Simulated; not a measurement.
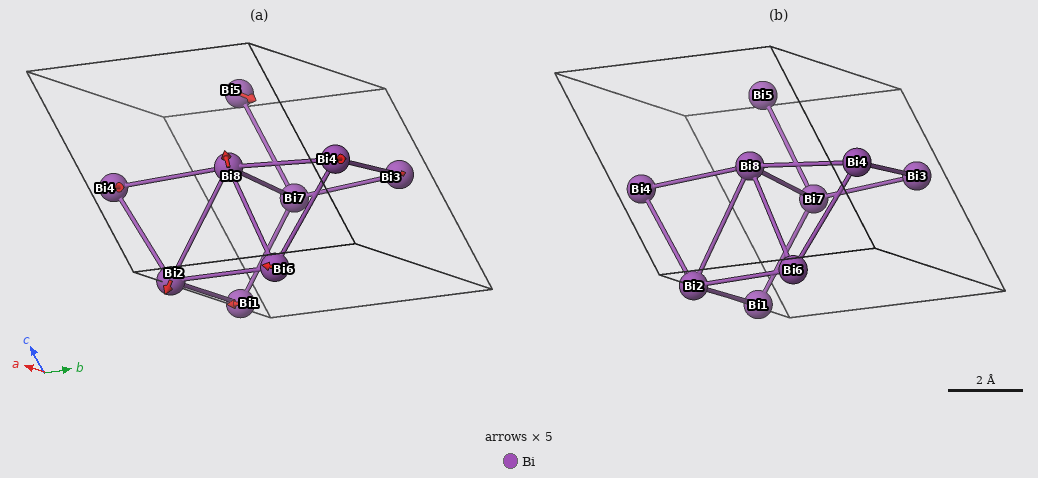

The structure of crystalline Bi (a generated structure, set up in P1) (coarse preliminary run) before (left) and after (right) a relaxation, at one scale. The red arrows give the displacements (the part carried along by the change of the cell is left out), 5 times their true length.

A ball-and-stick model of the cell of the calculation, seen from a free direction.

Theory: DFT PBE, scalar-relativistic, plane waves, PAW.

The input:
```yaml
crystal:
  lattice:
    - [-0.0882819014, 0.0341840321, 6.7586724272]
    - [7.0717943592, 0.0731633997, -0.0917747254]
    - [-3.4725358168, 5.9007924091, 0.0766628781]
  atoms:
    - { symbol: Bi, position: [0.2482353387, 0.0226201988, 0.0109649781] }
    - { symbol: Bi, position: [0.7349385699, 0.0114107578, 0.0153805652] }
    - { symbol: Bi, position: [0.2488983891, -0.0158847956, 0.5176896859] }
    - { symbol: Bi, position: [0.7736032542, -0.0015834485, 0.4733789819] }
    - { symbol: Bi, position: [0.2452257572, 0.4889344488, -0.0078297233] }
    - { symbol: Bi, position: [0.7472570345, 0.4865997584, 0.0127211177] }
    - { symbol: Bi, position: [0.2488255152, 0.4880324554, 0.4711354034] }
    - { symbol: Bi, position: [0.7530161412, 0.519870625, 0.506558991] }
basis:
  ecutwfc: 420
kpoints:
  mp_grid: { grid: [4, 6, 6] }
hamiltonian:
  xc: pbe
scf:
  occupations: { method: gaussian, width: 0.2 }
  lower_state_search: "off"
output:
  forces: true
  stress: true
  eigenvalues: true
relax:
  adjacent_minimum: "off"
  f_tol: 0.025
  max_steps: 60
  cell: { stress_tol: 0.25 }
```

Command:
```bash
dft run input.yaml --threads 1 --pin off --max-ram 2560MiB --backend cpu --events-out ev --progress --plain --runs-dir out
```

Q: Summarise the run.

A: The run was cut off at its time limit before the relaxation converged, so the last structure is only a point on the way. Over 2 geometry steps the energy falls by 0.202 eV per cell of the calculation. The largest force component goes from 0.27 to 0.19 eV/Å. The pressure goes from −1.37 to 0.32 GPa. The largest move relative to the cell is that of Bi5, 0.15 Å along [1 3 −2]. The volume changes by −4.9 %, with a 6.759 → 6.537 Å (−3.3 %), b 7.073 → 6.930 Å (−2.0 %), c 6.847 → 6.872 Å (+0.4 %), β 88.7° → 90.0°, γ 91.5° → 90.2°. Near-neighbour distances that change, for instance: Bi1–Bi5 3.712 → 3.424 Å, Bi3–Bi4 3.556 → 3.371 Å, Bi2–Bi8 3.489 → 3.309 Å, Bi1–Bi5 (another image) 3.365 → 3.515 Å. Bond angles that change, for instance: Bi5–Bi7–Bi8 90.5° → 94.5°, Bi2–Bi1–Bi3 87.3° → 91.1°, Bi3–Bi1–Bi3 172.1° → 175.8°. The space group stays P1 (No. 1).

The PBE cell relaxation behind this (8 atoms in its input) was stopped at its time limit after 9.2 min of wall time on one thread of Arm Neoverse V2, with a peak memory of 1.2 GiB. The host was shared, and the program was a development build.
